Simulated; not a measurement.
**SiC62 defect cell: relaxing the atoms and single point**

Aim: for SiC62 defect cell, 4 runs in a chain (relaxing the atoms and single point).

Method: DFT LDA, scalar-relativistic, plane waves, PAW.

## Step 1: The starting structure

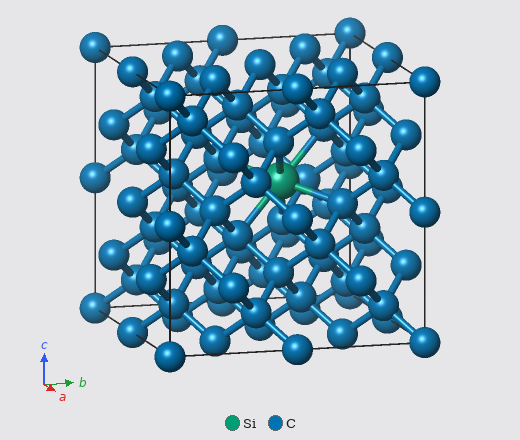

The starting structure, seen slightly off an axis (silicon teal, carbon blue). Atoms on the faces are drawn again on the opposite ones.

The input asks for a charge of -1 e on the cell.

As a file:

```
CELL_PARAMETERS angstrom
7.14000 0.00000 0.00000
0.00000 7.14000 0.00000
0.00000 0.00000 7.14000
ATOMIC_POSITIONS crystal
Si 0.56250 0.56250 0.56250
C 0.50000 0.75000 0.75000
C 0.75000 0.50000 0.75000
C 0.75000 0.75000 0.50000
C 0.62500 0.37500 0.37500
C 0.37500 0.62500 0.37500
C 0.37500 0.37500 0.62500
C 0.50000 0.25000 0.75000
C 0.50000 0.75000 0.25000
C 0.25000 0.50000 0.75000
C 0.75000 0.50000 0.25000
C 0.25000 0.75000 0.50000
C 0.75000 0.25000 0.50000
C 0.62500 0.37500 0.87500
C 0.62500 0.87500 0.37500
C 0.37500 0.62500 0.87500
C 0.87500 0.62500 0.37500
C 0.37500 0.87500 0.62500
C 0.87500 0.37500 0.62500
C 0.00000 0.50000 0.50000
C 0.50000 0.00000 0.50000
C 0.50000 0.50000 0.00000
C 0.50000 0.25000 0.25000
C 0.25000 0.50000 0.25000
C 0.25000 0.25000 0.50000
C 0.12500 0.62500 0.62500
C 0.62500 0.12500 0.62500
C 0.62500 0.62500 0.12500
C 0.62500 0.87500 0.87500
C 0.87500 0.62500 0.87500
C 0.87500 0.87500 0.62500
C 0.00000 0.75000 0.75000
C 0.75000 0.00000 0.75000
C 0.75000 0.75000 0.00000
C 0.12500 0.37500 0.37500
C 0.37500 0.12500 0.37500
C 0.37500 0.37500 0.12500
C 0.00000 0.25000 0.75000
C 0.00000 0.75000 0.25000
C 0.25000 0.00000 0.75000
C 0.75000 0.00000 0.25000
C 0.25000 0.75000 0.00000
C 0.75000 0.25000 0.00000
C 0.12500 0.37500 0.87500
C 0.12500 0.87500 0.37500
C 0.37500 0.12500 0.87500
C 0.87500 0.12500 0.37500
C 0.37500 0.87500 0.12500
C 0.87500 0.37500 0.12500
C 0.00000 0.00000 0.50000
C 0.00000 0.50000 0.00000
C 0.50000 0.00000 0.00000
C 0.00000 0.25000 0.25000
C 0.25000 0.00000 0.25000
C 0.25000 0.25000 0.00000
C 0.12500 0.12500 0.62500
C 0.12500 0.62500 0.12500
C 0.62500 0.12500 0.12500
C 0.12500 0.87500 0.87500
C 0.87500 0.12500 0.87500
C 0.87500 0.87500 0.12500
C 0.00000 0.00000 0.00000
C 0.12500 0.12500 0.12500
```

## Step 2: Ground state, relaxed

Contents of input.yaml:

```yaml
crystal:
  lattice:
    - [7.14, 0.0, 0.0]
    - [0.0, 7.14, 0.0]
    - [0.0, 0.0, 7.14]
  atoms:
    - { symbol: Si, position: [0.5625, 0.5625, 0.5625] }
    - { symbol: C, position: [0.5, 0.75, 0.75], spin: 0.166667 }
    - { symbol: C, position: [0.75, 0.5, 0.75], spin: 0.166667 }
    - { symbol: C, position: [0.75, 0.75, 0.5], spin: 0.166667 }
    - { symbol: C, position: [0.625, 0.375, 0.375], spin: 0.166667 }
    - { symbol: C, position: [0.375, 0.625, 0.375], spin: 0.166667 }
    - { symbol: C, position: [0.375, 0.375, 0.625], spin: 0.166665 }
    - { symbol: C, position: [0.5, 0.25, 0.75] }
    - { symbol: C, position: [0.5, 0.75, 0.25] }
    - { symbol: C, position: [0.25, 0.5, 0.75] }
    - { symbol: C, position: [0.75, 0.5, 0.25] }
    - { symbol: C, position: [0.25, 0.75, 0.5] }
    - { symbol: C, position: [0.75, 0.25, 0.5] }
    - { symbol: C, position: [0.625, 0.375, 0.875] }
    - { symbol: C, position: [0.625, 0.875, 0.375] }
    - { symbol: C, position: [0.375, 0.625, 0.875] }
    - { symbol: C, position: [0.875, 0.625, 0.375] }
    - { symbol: C, position: [0.375, 0.875, 0.625] }
    - { symbol: C, position: [0.875, 0.375, 0.625] }
    - { symbol: C, position: [0.0, 0.5, 0.5] }
    - { symbol: C, position: [0.5, 0.0, 0.5] }
    - { symbol: C, position: [0.5, 0.5, 0.0] }
    - { symbol: C, position: [0.5, 0.25, 0.25] }
    - { symbol: C, position: [0.25, 0.5, 0.25] }
    - { symbol: C, position: [0.25, 0.25, 0.5] }
    - { symbol: C, position: [0.125, 0.625, 0.625] }
    - { symbol: C, position: [0.625, 0.125, 0.625] }
    - { symbol: C, position: [0.625, 0.625, 0.125] }
    - { symbol: C, position: [0.625, 0.875, 0.875] }
    - { symbol: C, position: [0.875, 0.625, 0.875] }
    - { symbol: C, position: [0.875, 0.875, 0.625] }
    - { symbol: C, position: [0.0, 0.75, 0.75] }
    - { symbol: C, position: [0.75, 0.0, 0.75] }
    - { symbol: C, position: [0.75, 0.75, 0.0] }
    - { symbol: C, position: [0.125, 0.375, 0.375] }
    - { symbol: C, position: [0.375, 0.125, 0.375] }
    - { symbol: C, position: [0.375, 0.375, 0.125] }
    - { symbol: C, position: [0.0, 0.25, 0.75] }
    - { symbol: C, position: [0.0, 0.75, 0.25] }
    - { symbol: C, position: [0.25, 0.0, 0.75] }
    - { symbol: C, position: [0.75, 0.0, 0.25] }
    - { symbol: C, position: [0.25, 0.75, 0.0] }
    - { symbol: C, position: [0.75, 0.25, 0.0] }
    - { symbol: C, position: [0.125, 0.375, 0.875] }
    - { symbol: C, position: [0.125, 0.875, 0.375] }
    - { symbol: C, position: [0.375, 0.125, 0.875] }
    - { symbol: C, position: [0.875, 0.125, 0.375] }
    - { symbol: C, position: [0.375, 0.875, 0.125] }
    - { symbol: C, position: [0.875, 0.375, 0.125] }
    - { symbol: C, position: [0.0, 0.0, 0.5] }
    - { symbol: C, position: [0.0, 0.5, 0.0] }
    - { symbol: C, position: [0.5, 0.0, 0.0] }
    - { symbol: C, position: [0.0, 0.25, 0.25] }
    - { symbol: C, position: [0.25, 0.0, 0.25] }
    - { symbol: C, position: [0.25, 0.25, 0.0] }
    - { symbol: C, position: [0.125, 0.125, 0.625] }
    - { symbol: C, position: [0.125, 0.625, 0.125] }
    - { symbol: C, position: [0.625, 0.125, 0.125] }
    - { symbol: C, position: [0.125, 0.875, 0.875] }
    - { symbol: C, position: [0.875, 0.125, 0.875] }
    - { symbol: C, position: [0.875, 0.875, 0.125] }
    - { symbol: C, position: [0.0, 0.0, 0.0] }
    - { symbol: C, position: [0.125, 0.125, 0.125] }
magnetization:
  spin_polarized: true
total_charge: -1
scf:
  occupations:
    method: explicit
    values: { up: [[1, 1, 1, 1]], down: [[1, 1, 0.5, 0.5]] }
  n_extra_bands: 8
output:
  forces: true
  stress: false
  eigenvalues: true
  populations: true
kpoints:
  mp_grid: { grid: [1, 1, 1] }
hamiltonian:
  xc: lda
relax:
  f_tol: 0.02
  max_steps: 60
```

On the command line:

```console
dft run input.yaml --threads 8 --pin off --max-ram 16384MiB --backend cpu --events-out ev --progress --plain --runs-dir out
```

Output (excerpt; [...] marks lines left out):

```text
Warning: RAYON_NUM_THREADS=8 ignored (pool sized by the plan → 8); use --threads N
scf.n_extra_bands = 8 over 127 filled bands (N_el = 253.0): the run solves 135 bands
[...]
Pseudopotentials: kind: paw
Pseudopotential: Si, paw, valence charge 4, recommended cutoff 420 eV (normal), Si.paw
Pseudopotential: C, paw, valence charge 4, recommended cutoff 420 eV (normal), C.paw
Functional definition: SPW92
[...]
Crystal: 63 atoms, lattice volume = 363.994 Å³
Basis set: ecut = 420 eV, 7123 PW (Γ)
Bands: 135, of which v1, the nominal top of the filled ones, is band 127 counted from 1 (126 counted from 0)
Symmetry: 2 space group operations
Space group: Cm (ITA 8), of the structure as read, at distance tolerance 7.1e-5 Å
k-points: 1
[...]
    40      C      3.9953     0.0118
    41      C      3.9953     0.0118
    42      C      3.9953     0.0118
    43      C      3.9953     0.0118
    44      C      3.9953     0.0118
    45      C      3.9953     0.0118
    46      C      3.9953     0.0118
    47      C      3.9953     0.0118
    48      C      3.9953     0.0118
    49      C      3.9980     0.0123
    50      C      3.9980     0.0123
    51      C      3.9980     0.0123
    52      C      3.9985     0.0032
    53      C      3.9985     0.0032
    54      C      3.9985     0.0032
    55      C      3.9980     0.0123
    56      C      3.9980     0.0123
    57      C      3.9980     0.0123
    58      C      3.9985     0.0032
    59      C      3.9985     0.0032
    60      C      3.9985     0.0032
    61      C      3.9954     0.0041
    62      C      3.9954     0.0041
  spilling = 0.003454 (of n_electrons = 253.000000)
```

Run time: 14 s. Hardware: 8 threads of Arm Neoverse N1, shared host; peak memory 0.65 GiB.

The steps of the relaxation:

```csv
step,energy from step 1 (eV/cell),largest force component (eV/Å)
1,0.0000,2.9876
2,-1.1257,0.6927
3,-1.2279,0.2464
4,-1.2494,0.0089
5,-1.2494,0.0089
```

Step 1 is the start.

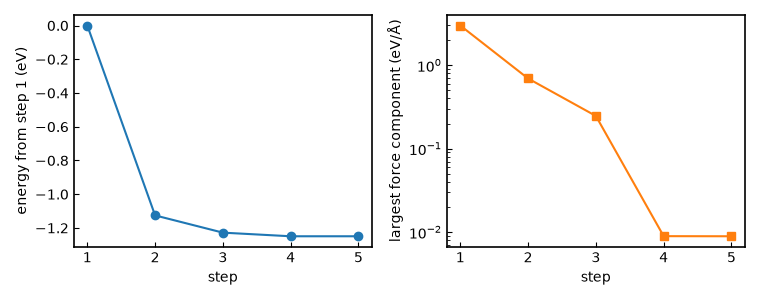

Energy and largest force along the relaxation.

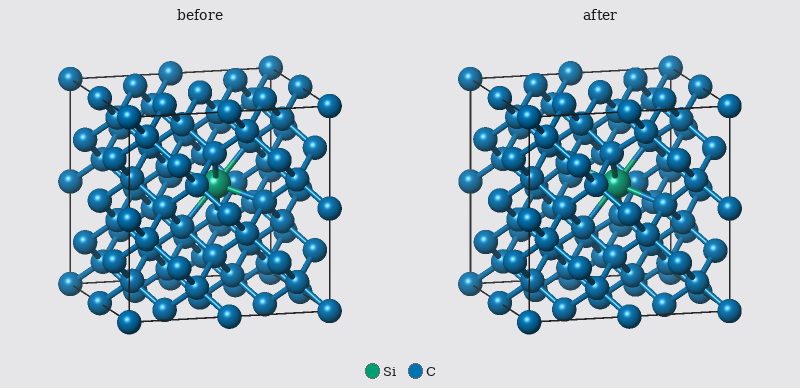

Before and after, at one scale.

## Step 3: Eu to eg, vertical

It takes the final geometry of step 2.

Contents of input.yaml:

```yaml
crystal:
  lattice:
    - [7.14, 0.0, 0.0]
    - [0.0, 7.14, 0.0]
    - [0.0, 0.0, 7.14]
  atoms:
    - { symbol: Si, position: [0.5625000386, 0.5625000386, 0.5625000602] }
    - { symbol: C, position: [0.4844482339, 0.7509224506, 0.750922468], spin: 0.166667 }
    - { symbol: C, position: [0.7509224506, 0.4844482339, 0.750922468], spin: 0.166667 }
    - { symbol: C, position: [0.7509224504, 0.7509224504, 0.4844482847], spin: 0.166667 }
    - { symbol: C, position: [0.640551754, 0.3740775511, 0.3740775223], spin: 0.166667 }
    - { symbol: C, position: [0.3740775511, 0.640551754, 0.3740775223], spin: 0.166667 }
    - { symbol: C, position: [0.3740775238, 0.3740775238, 0.6405518062], spin: 0.166665 }
    - { symbol: C, position: [0.4986940174, 0.2466120052, 0.7555248043] }
    - { symbol: C, position: [0.4986940265, 0.7555247761, 0.2466119561] }
    - { symbol: C, position: [0.2466120052, 0.4986940174, 0.7555248043] }
    - { symbol: C, position: [0.7555247761, 0.4986940265, 0.2466119561] }
    - { symbol: C, position: [0.24661199, 0.7555247798, 0.4986940252] }
    - { symbol: C, position: [0.7555247798, 0.24661199, 0.4986940252] }
    - { symbol: C, position: [0.6263059773, 0.3694752149, 0.878388015] }
    - { symbol: C, position: [0.6263059788, 0.8783880086, 0.3694752147] }
    - { symbol: C, position: [0.3694752149, 0.6263059773, 0.878388015] }
    - { symbol: C, position: [0.8783880086, 0.6263059788, 0.3694752147] }
    - { symbol: C, position: [0.3694752101, 0.8783880139, 0.6263059904] }
    - { symbol: C, position: [0.8783880139, 0.3694752101, 0.6263059904] }
    - { symbol: C, position: [0.0009830209, 0.5002287776, 0.5002288093] }
    - { symbol: C, position: [0.5002287776, 0.0009830209, 0.5002288093] }
    - { symbol: C, position: [0.5002288052, 0.5002288052, 0.0009829594] }
    - { symbol: C, position: [0.5038981098, 0.2544426094, 0.2544425666] }
    - { symbol: C, position: [0.2544426094, 0.5038981098, 0.2544425666] }
    - { symbol: C, position: [0.2544425794, 0.2544425794, 0.5038981118] }
    - { symbol: C, position: [0.1240170155, 0.6247711886, 0.6247712134] }
    - { symbol: C, position: [0.6247711886, 0.1240170155, 0.6247712134] }
    - { symbol: C, position: [0.6247712002, 0.6247712002, 0.124016954] }
    - { symbol: C, position: [0.6211018954, 0.8705574245, 0.8705574096] }
    - { symbol: C, position: [0.8705574245, 0.6211018954, 0.8705574096] }
    - { symbol: C, position: [0.8705574115, 0.8705574115, 0.6211018884] }
    - { symbol: C, position: [-0.0035495869, 0.7476624334, 0.7476624482] }
    - { symbol: C, position: [0.7476624334, -0.0035495869, 0.7476624482] }
    - { symbol: C, position: [0.7476624556, 0.7476624556, -0.0035496026] }
    - { symbol: C, position: [0.1285495901, 0.3773375417, 0.3773375536] }
    - { symbol: C, position: [0.3773375417, 0.1285495901, 0.3773375536] }
    - { symbol: C, position: [0.3773375718, 0.3773375718, 0.1285495547] }
    - { symbol: C, position: [0.0016871453, 0.2472026394, 0.7508885783] }
    - { symbol: C, position: [0.0016871197, 0.7508885484, 0.2472026502] }
    - { symbol: C, position: [0.2472026394, 0.0016871453, 0.7508885783] }
    - { symbol: C, position: [0.7508885484, 0.0016871197, 0.2472026502] }
    - { symbol: C, position: [0.2472026308, 0.7508885697, 0.0016871374] }
    - { symbol: C, position: [0.7508885697, 0.2472026308, 0.0016871374] }
    - { symbol: C, position: [0.1233128755, 0.374111443, 0.8777973671] }
    - { symbol: C, position: [0.1233128507, 0.877797341, 0.3741114367] }
    - { symbol: C, position: [0.374111443, 0.1233128755, 0.8777973671] }
    - { symbol: C, position: [0.877797341, 0.1233128507, 0.3741114367] }
    - { symbol: C, position: [0.3741114387, 0.8777973671, 0.1233128452] }
    - { symbol: C, position: [0.8777973671, 0.3741114387, 0.1233128452] }
    - { symbol: C, position: [-0.0001498959, -0.0001498959, 0.4991712451] }
    - { symbol: C, position: [-0.000149872, 0.4991712664, -0.0001498963] }
    - { symbol: C, position: [0.4991712664, -0.000149872, -0.0001498963] }
    - { symbol: C, position: [0.0029273621, 0.250900997, 0.2509009842] }
    - { symbol: C, position: [0.250900997, 0.0029273621, 0.2509009842] }
    - { symbol: C, position: [0.2509010059, 0.2509010059, 0.0029273756] }
    - { symbol: C, position: [0.1251498748, 0.1251498748, 0.625828721] }
    - { symbol: C, position: [0.1251498873, 0.6258287436, 0.1251498713] }
    - { symbol: C, position: [0.6258287436, 0.1251498873, 0.1251498713] }
    - { symbol: C, position: [0.1220726309, 0.8740990039, 0.8740990139] }
    - { symbol: C, position: [0.8740990039, 0.1220726309, 0.8740990139] }
    - { symbol: C, position: [0.8740989863, 0.8740989863, 0.12207265] }
    - { symbol: C, position: [-0.0007303695, -0.0007303695, -0.0007303395] }
    - { symbol: C, position: [0.1257303655, 0.1257303655, 0.1257303614] }
magnetization:
  spin_polarized: true
total_charge: -1
scf:
  occupations:
    method: explicit
    values: { up: [[1, 1, 1, 1]], down: [[1, 1, 0.5, 0.5]] }
    excite:
      from: { channel: down, k: 0, band: [v7, v6], track: overlap }
      to: { channel: down, k: 0, band: [v2, v1], track: overlap }
  n_extra_bands: 8
output:
  forces: true
  stress: false
  eigenvalues: true
  populations: true
kpoints:
  mp_grid: { grid: [1, 1, 1] }
hamiltonian:
  xc: lda
```

On the command line:

```console
dft run input.yaml --threads 8 --pin off --max-ram 16384MiB --backend cpu --events-out ev --progress --plain --runs-dir out
```

Output (excerpt; [...] marks lines left out):

```text
Warning: RAYON_NUM_THREADS=8 ignored (pool sized by the plan → 8); use --threads N
scf.n_extra_bands = 8 over 127 filled bands (N_el = 253.0): the run solves 135 bands
[...]
Pseudopotentials: kind: paw
Pseudopotential: Si, paw, valence charge 4, recommended cutoff 420 eV (normal), Si.paw
Pseudopotential: C, paw, valence charge 4, recommended cutoff 420 eV (normal), C.paw
Functional definition: SPW92
[...]
    49      C      4.0008     0.0062
    50      C      4.0008     0.0062
    51      C      4.0008     0.0062
    52      C      3.9952     0.0137
    53      C      3.9952     0.0137
    54      C      3.9952     0.0137
    55      C      4.0008     0.0062
    56      C      4.0008     0.0062
    57      C      4.0008     0.0062
    58      C      3.9952     0.0137
    59      C      3.9952     0.0137
    60      C      3.9952     0.0137
    61      C      3.9918     0.0111
    62      C      3.9918     0.0111
  spilling = 0.003545 (of n_electrons = 253.000000)
```

It took 8.9 s on 8 threads of Arm Neoverse N1, shared host; peak memory 0.66 GiB.

(Part 1 of 3 ends here.)
